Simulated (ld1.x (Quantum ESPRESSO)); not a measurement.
# A TM potential for tellurium, from input to tests, part 2 of 2

Do these settings give a usable potential? It is generated, then checked for transferability, scattering, ghosts and hardness.

ld1.x (Quantum ESPRESSO) 7.5; Wu–Cohen, fully relativistic. Earlier steps stand in the parts before.

### 3 Configuration tests

Te.test.in reads:

```
 &input
   title='Te', zed=52., rel=2, dft='WC', iswitch=2,
   config='[Kr] 4d10 5s2 5p4', rel_dist='average'
 /
 &test
   file_pseudo='Te.UPF', nconf=8,
   configts(1)='5s2 5p4',
   configts(2)='5s2 5p3',
   configts(3)='5s2 5p2',
   configts(4)='5s2 5p1',
   configts(5)='5s2 5p0',
   configts(6)='5s1 5p4',
   configts(7)='5s2 5p4.3',
   configts(8)='5s2 5p3.5'
 /
```

On the command line:

```
ld1.x < Te.test.in > Te.test.out
```

Te.test.out, the pseudopotential blocks:

```text
     ---------------------- Testing the pseudopotential ----------------------

     Te
     dirac relativistic calculation

     atomic number is 52.00   valence charge is  6.00
     dft =WC   lsd =0 sic =0 latt =0  beta=0.20 tr2=1.0E-14
     mesh =1245 r(mesh) =  99.36066 xmin = -7.00 dx = 0.01250

     n l  j  nl             e AE (Ry)       e PS (Ry)    De AE-PS (Ry)
     1 0 0.5 5S   1( 2.00)       -1.11309       -1.11310        0.00001
     2 1 0.5 5P   1( 1.33)       -0.47943       -0.47943       -0.00000
     2 1 1.5 5P   1( 2.67)       -0.42026       -0.42027        0.00000

     eps = 6.0E-15  iter =  6

     Etot =  -13592.063251 Ry,   -6796.031626 Ha, -184929.441504 eV
     Etotps =   -23.901416 Ry,     -11.950708 Ha,    -325.195325 eV

     Ekin =       4.636618 Ry,       2.318309 Ha,      63.084399 eV
     Encl =     -34.270692 Ry,     -17.135346 Ha,    -466.276517 eV
     Ehrt =      13.175836 Ry,       6.587918 Ha,     179.266375 eV
     Ecxc =     -11.771583 Ry,      -5.885792 Ha,    -160.160548 eV
     (Ecc =      -7.507116 Ry,      -3.753558 Ha,    -102.139523 eV)
     Epseu=       4.328406 Ry,       2.164203 Ha,      58.890965 eV

     ---------------------- End of pseudopotential test ----------------------

     ---------------------- Testing the pseudopotential ----------------------

     Te
     dirac relativistic calculation

     atomic number is 52.00   valence charge is  6.00
     dft =WC   lsd =0 sic =0 latt =0  beta=0.20 tr2=1.0E-14
     mesh =1245 r(mesh) =  99.36066 xmin = -7.00 dx = 0.01250

     n l  j  nl             e AE (Ry)       e PS (Ry)    De AE-PS (Ry)
     1 0 0.5 5S   1( 2.00)       -1.72840       -1.72675       -0.00165
     2 1 0.5 5P   1( 1.00)       -1.05687       -1.05580       -0.00107
     2 1 1.5 5P   1( 2.00)       -0.98761       -0.98674       -0.00087

     eps = 3.5E-16  iter =  9

     Etot =  -13591.344303 Ry,   -6795.672151 Ha, -184919.659711 eV
     Etotps =   -23.182922 Ry,     -11.591461 Ha,    -315.419726 eV
     dEtot_ae =       0.718949 Ry
     dEtot_ps =       0.718493 Ry,   Delta E=       0.000455 Ry

     Ekin =       4.249353 Ry,       2.124676 Ha,      57.815392 eV
     Encl =     -30.337908 Ry,     -15.168954 Ha,    -412.768263 eV
     Ehrt =       9.807410 Ry,       4.903705 Ha,     133.436616 eV
     Ecxc =     -11.250175 Ry,      -5.625087 Ha,    -153.066422 eV
     (Ecc =      -7.507116 Ry,      -3.753558 Ha,    -102.139523 eV)
     Epseu=       4.348397 Ry,       2.174198 Ha,      59.162952 eV

     ---------------------- End of pseudopotential test ----------------------

     ---------------------- Testing the pseudopotential ----------------------

     Te
     dirac relativistic calculation

     atomic number is 52.00   valence charge is  6.00
     dft =WC   lsd =0 sic =0 latt =0  beta=0.20 tr2=1.0E-14
     mesh =1245 r(mesh) =  99.36066 xmin = -7.00 dx = 0.01250

     n l  j  nl             e AE (Ry)       e PS (Ry)    De AE-PS (Ry)
     1 0 0.5 5S   1( 2.00)       -2.41294       -2.40987       -0.00308
     2 1 0.5 5P   1( 0.67)       -1.70050       -1.69894       -0.00156
     2 1 1.5 5P   1( 1.33)       -1.62051       -1.61983       -0.00068

     eps = 6.6E-17  iter =  9

     Etot =  -13590.020043 Ry,   -6795.010022 Ha, -184901.642243 eV
     Etotps =   -21.859817 Ry,     -10.929909 Ha,    -297.417965 eV
     dEtot_ae =       2.043208 Ry
     dEtot_ps =       2.041598 Ry,   Delta E=       0.001610 Ry

     Ekin =       3.657994 Ry,       1.828997 Ha,      49.769541 eV
     Encl =     -25.801550 Ry,     -12.900775 Ha,    -351.047969 eV
     Ehrt =       6.691904 Ry,       3.345952 Ha,      91.047994 eV
     Ecxc =     -10.651199 Ry,      -5.325600 Ha,    -144.916946 eV
     (Ecc =      -7.507116 Ry,      -3.753558 Ha,    -102.139523 eV)
     Epseu=       4.243034 Ry,       2.121517 Ha,      57.729415 eV

     ---------------------- End of pseudopotential test ----------------------

     ---------------------- Testing the pseudopotential ----------------------

     Te
     dirac relativistic calculation

     atomic number is 52.00   valence charge is  6.00
     dft =WC   lsd =0 sic =0 latt =0  beta=0.20 tr2=1.0E-14
     mesh =1245 r(mesh) =  99.36066 xmin = -7.00 dx = 0.01250

     n l  j  nl             e AE (Ry)       e PS (Ry)    De AE-PS (Ry)
     1 0 0.5 5S   1( 2.00)       -3.14892       -3.14796       -0.00096
     2 1 0.5 5P   1( 0.33)       -2.39356       -2.39605        0.00249
     2 1 1.5 5P   1( 0.67)       -2.30211       -2.30803        0.00591  !

     eps = 7.8E-16  iter = 11

     Etot =  -13588.033644 Ry,   -6794.016822 Ha, -184874.615911 eV
     Etotps =   -19.872414 Ry,      -9.936207 Ha,    -270.377961 eV
     dEtot_ae =       4.029607 Ry
     dEtot_ps =       4.029002 Ry,   Delta E=       0.000605 Ry

     Ekin =       2.882254 Ry,       1.441127 Ha,      39.215061 eV
     Encl =     -20.675421 Ry,     -10.337710 Ha,    -281.303433 eV
     Ehrt =       4.022757 Ry,       2.011378 Ha,      54.732391 eV
     Ecxc =      -9.995088 Ry,      -4.997544 Ha,    -135.990105 eV
     (Ecc =      -7.507116 Ry,      -3.753558 Ha,    -102.139523 eV)
     Epseu=       3.893085 Ry,       1.946543 Ha,      52.968125 eV

     ---------------------- End of pseudopotential test ----------------------

     ---------------------- Testing the pseudopotential ----------------------

     Te
     dirac relativistic calculation

     atomic number is 52.00   valence charge is  6.00
     dft =WC   lsd =0 sic =0 latt =0  beta=0.20 tr2=1.0E-14
     mesh =1245 r(mesh) =  99.36066 xmin = -7.00 dx = 0.01250

     n l  j  nl             e AE (Ry)       e PS (Ry)    De AE-PS (Ry)
     1 0 0.5 5S   1( 2.00)       -3.92230       -3.94248        0.02018  !
     2 1 0.5 5P   1( 0.00)       -3.12244       -3.15132        0.02889  !
     2 1 1.5 5P   1( 0.00)       -3.01877       -3.06309        0.04432  !

     eps = 1.3E-16  iter =  7

     Etot =  -13585.343115 Ry,   -6792.671557 Ha, -184838.009391 eV
     Etotps =   -17.164825 Ry,      -8.582413 Ha,    -233.539347 eV
     dEtot_ae =       6.720136 Ry
     dEtot_ps =       6.736590 Ry,   Delta E=      -0.016454 Ry

     Ekin =       1.817419 Ry,       0.908709 Ha,      24.727240 eV
     Encl =     -14.575215 Ry,      -7.287608 Ha,    -198.305905 eV
     Ehrt =       1.922252 Ry,       0.961126 Ha,      26.153574 eV
     Ecxc =      -9.261654 Ry,      -4.630827 Ha,    -126.011227 eV
     (Ecc =      -7.507116 Ry,      -3.753558 Ha,    -102.139523 eV)
     Epseu=       2.932373 Ry,       1.466187 Ha,      39.896971 eV

     ---------------------- End of pseudopotential test ----------------------

     ---------------------- Testing the pseudopotential ----------------------

     Te
     dirac relativistic calculation

     atomic number is 52.00   valence charge is  6.00
     dft =WC   lsd =0 sic =0 latt =0  beta=0.20 tr2=1.0E-14
     mesh =1245 r(mesh) =  99.36066 xmin = -7.00 dx = 0.01250

     n l  j  nl             e AE (Ry)       e PS (Ry)    De AE-PS (Ry)
     1 0 0.5 5S   1( 1.00)       -1.78577       -1.78234       -0.00343
     2 1 0.5 5P   1( 1.33)       -1.10379       -1.10128       -0.00251
     2 1 1.5 5P   1( 2.67)       -1.03209       -1.02990       -0.00219

     eps = 5.9E-16  iter =  9

     Etot =  -13590.620533 Ry,   -6795.310267 Ha, -184909.812327 eV
     Etotps =   -22.459997 Ry,     -11.229998 Ha,    -305.583826 eV
     dEtot_ae =       1.442718 Ry
     dEtot_ps =       1.441419 Ry,   Delta E=       0.001299 Ry

     Ekin =       4.583174 Ry,       2.291587 Ha,      62.357264 eV
     Encl =     -29.640761 Ry,     -14.820381 Ha,    -403.283102 eV
     Ehrt =       9.569866 Ry,       4.784933 Ha,     130.204666 eV
     Ecxc =     -11.127348 Ry,      -5.563674 Ha,    -151.395283 eV
     (Ecc =      -7.507116 Ry,      -3.753558 Ha,    -102.139523 eV)
     Epseu=       4.155072 Ry,       2.077536 Ha,      56.532628 eV

     ---------------------- End of pseudopotential test ----------------------

     ---------------------- Testing the pseudopotential ----------------------

     Te
     dirac relativistic calculation

     atomic number is 52.00   valence charge is  6.00
     dft =WC   lsd =0 sic =0 latt =0  beta=0.20 tr2=1.0E-14
     mesh =1245 r(mesh) =  99.36066 xmin = -7.00 dx = 0.01250

     n l  j  nl             e AE (Ry)       e PS (Ry)    De AE-PS (Ry)
     1 0 0.5 5S   1( 2.00)       -0.94632       -0.94668        0.00036
     2 1 0.5 5P   1( 1.43)       -0.32300       -0.32321        0.00021
     2 1 1.5 5P   1( 2.87)       -0.26672       -0.26691        0.00019

     eps = 9.5E-15  iter = 11

     Etot =  -13592.171846 Ry,   -6796.085923 Ha, -184930.919015 eV
     Etotps =   -24.010041 Ry,     -12.005020 Ha,    -326.673245 eV
     dEtot_ae =      -0.108595 Ry
     dEtot_ps =      -0.108625 Ry,   Delta E=       0.000030 Ry

     Ekin =       4.708940 Ry,       2.354470 Ha,      64.068397 eV
     Encl =     -35.311354 Ry,     -17.655677 Ha,    -480.435450 eV
     Ehrt =      14.190585 Ry,       7.095293 Ha,     193.072747 eV
     Ecxc =     -11.907064 Ry,      -5.953532 Ha,    -162.003862 eV
     (Ecc =      -7.507116 Ry,      -3.753558 Ha,    -102.139523 eV)
     Epseu=       4.308852 Ry,       2.154426 Ha,      58.624922 eV

     ---------------------- End of pseudopotential test ----------------------

     ---------------------- Testing the pseudopotential ----------------------

     Te
     dirac relativistic calculation

     atomic number is 52.00   valence charge is  6.00
     dft =WC   lsd =0 sic =0 latt =0  beta=0.20 tr2=1.0E-14
     mesh =1245 r(mesh) =  99.36066 xmin = -7.00 dx = 0.01250

     n l  j  nl             e AE (Ry)       e PS (Ry)    De AE-PS (Ry)
     1 0 0.5 5S   1( 2.00)       -1.41059       -1.40983       -0.00076
     2 1 0.5 5P   1( 1.17)       -0.75851       -0.75801       -0.00050
     2 1 1.5 5P   1( 2.33)       -0.69438       -0.69395       -0.00042

     eps = 1.0E-15  iter = 10

     Etot =  -13591.775188 Ry,   -6795.887594 Ha, -184925.522210 eV
     Etotps =   -23.613459 Ry,     -11.806730 Ha,    -321.277480 eV
     dEtot_ae =       0.288063 Ry
     dEtot_ps =       0.287956 Ry,   Delta E=       0.000106 Ry

     Ekin =       4.470183 Ry,       2.235092 Ha,      60.819941 eV
     Encl =     -32.386513 Ry,     -16.193257 Ha,    -440.640959 eV
     Ehrt =      11.476236 Ry,       5.738118 Ha,     156.142144 eV
     Ecxc =     -11.522631 Ry,      -5.761316 Ha,    -156.773383 eV
     (Ecc =      -7.507116 Ry,      -3.753558 Ha,    -102.139523 eV)
     Epseu=       4.349266 Ry,       2.174633 Ha,      59.174776 eV

     ---------------------- End of pseudopotential test ----------------------
```

Excitation and ionisation energies from 5s2 5p4, with the error of the potential.

| valence configuration | charge | ΔE all-electron (eV) | error AE − PS (meV) |
| --- | --- | --- | --- |
| 5s2 5p3 | +1 | 9.782 | +6.2 |
| 5s2 5p2 | +2 | 27.799 | +22 |
| 5s2 5p1 | +3 | 54.826 | +8.2 |
| 5s2 5p0 | +4 | 91.432 | -224 |
| 5s1 5p4 | +1 | 19.629 | +18 |
| 5s2 5p4.3 | -0.3 | -1.478 | +0.4 |
| 5s2 5p3.5 | +0.5 | 3.919 | +1.4 |

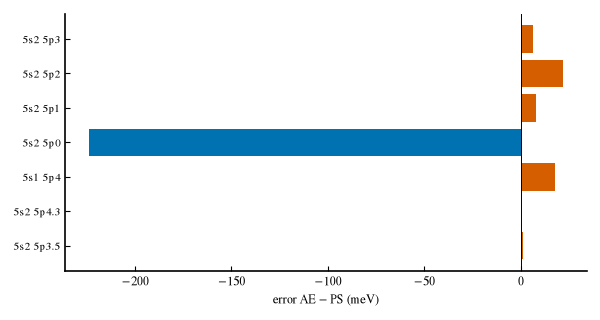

Error of the potential in each test configuration.

### 4 Scattering by logarithmic derivatives

Taken from the files of the generation run. The phase is arctan(r·u′/u) with u = r·R, unwrapped, with energies in Ry. A pole is an energy at which the radial function vanishes at the test radius. The pseudo phase is shifted by a multiple of π to meet the all-electron one at the reference energy. Levels narrower than the energy grid can be missing from the poles. The last column is the largest difference on the grid between −1 and +1 Ry.

| channel | radius (bohr) | reference (Ry) | poles AE | poles PS | window around the reference with phases within 0.05 rad (Ry) | largest difference near zero (rad) |
| --- | --- | --- | --- | --- | --- | --- |
| s | 2.50 | -1.11 | 0.12 | 0.12 | below 2.8 | 0.003 |
| p1/2 | 2.50 | -0.48 | 1.34 | 0.80, 1.93 | below 0.7 | 0.097 |
| p3/2 | 2.50 | -0.42 | 1.59 | 0.53, 1.93 | below 0.3 | 3.026 |

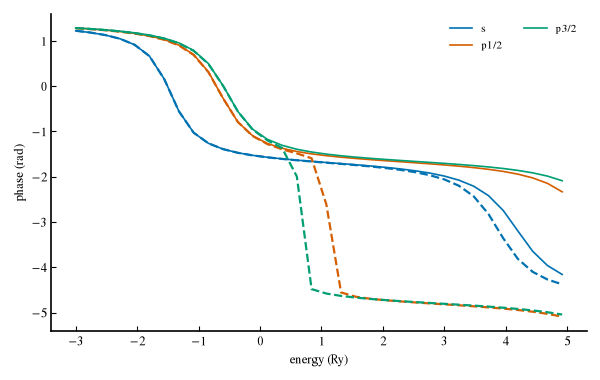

Phases by channel: all-electron solid, pseudo dashed.

### 5 Cutoff and ghost test in a Bessel basis

This step uses the generator's waves and projectors in a separate script. Basis: spherical Bessel functions vanishing at 20 bohr, q² up to the cutoff; potential fixed at the reference.

All-electron valence levels (Ry): 5s -1.1131, 5p1/2 -0.4794, 5p3/2 -0.4203. The lowest levels of each channel (Ry) by cutoff; the last column sums, over occupied levels, occupation times the distance from the level at 400 Ry. A positive value at high cutoff is not a bound level.

| cutoff (Ry) | s #1 | s #2 | p1/2 #1 | p3/2 #1 | d #1 | f #1 | Σ f·Δε (mRy) |
| --- | --- | --- | --- | --- | --- | --- | --- |
| 8 | -1.0940 | -0.0903 | -0.4694 | -0.4113 | -0.0751 | 0.1131 | 75.4 |
| 12 | -1.6085 | -1.0959 | -0.4747 | -0.4167 | -0.2580 | 0.1131 | 50.2 |
| 18 | -4.0913 | -1.1013 | -0.4789 | -0.4199 | -0.4922 | 0.1130 | 25.2 |
| 30 | -5.9429 | -1.1111 | -0.4793 | -0.4202 | -0.6908 | 0.1130 | 4.4 |
| 40 | -6.3496 | -1.1128 | -0.4794 | -0.4203 | -0.7470 | 0.1130 | 0.7 |
| 50 | -6.4095 | -1.1129 | -0.4794 | -0.4203 | -0.7590 | 0.1130 | 0.5 |
| 400 | -6.4208 | -1.1131 | -0.4794 | -0.4203 | -0.7623 | 0.1130 | 0.0 |

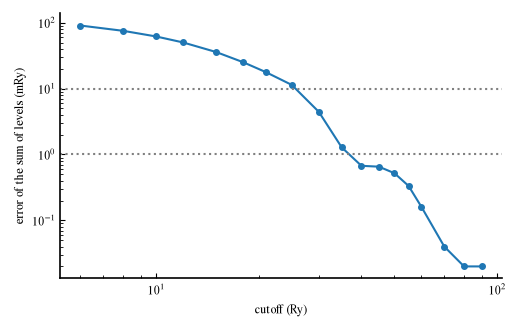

Occupation-weighted error of the valence levels against the cutoff; the dotted lines mark 10 and 1 mRy.

The sum stays within 10 mRy from 30 Ry and within 1 mRy from 40 Ry. The sum leaves out empty levels, which can need more. Ghost test: ghost states, bound below the all-electron valence or empty levels of the same l: s at -87.4 eV, d at -10.4 eV.

### 6 Outcome

The summary covers parts 1 to 2.

| quantity | value |
| --- | --- |
| cutoffs for 10 and 1 mRy, occupied levels | 30 Ry and 40 Ry |
| bound ghosts | s at -87.36 eV, d at -10.37 eV |
| largest test error (AE − PS) | -224 meV, for 5s2 5p0 |
| largest phase difference near zero energy, channels read | 3.026 rad |

In words: A bound ghost (s, d) makes it unfit for use: electrons can fall into a state that the atom doesn't have. The worst unpolarised test, 5s2 5p0, is off by 224 meV on 91.4 eV; by total energies transferability rates as fair for so large an energy. That test lies far up in energy; among those under 40 eV, nearer to bonding, the largest error is 22 meV. By its cutoff, 30 Ry for the looser tolerance, it is soft on the atom at that tolerance. The slowest occupied level is 5s: taken alone it needs 35 Ry to come within 1 mRy, against 18 Ry for 5p. Of the channels read, p3/2 scatters worst near zero energy, by up to 3.03 rad. A step near π is an extra or missing state, not a misfit of shape. The pseudo curves have poles with no partner nearby in the atom's: p1/2 at 0.80 Ry, p3/2 at 0.53 Ry. At positive energy that is a spurious or a displaced resonance. All of this concerns the isolated atom, not yet a solid.

The run behind this took 1.2 s on one thread (processor not recorded).
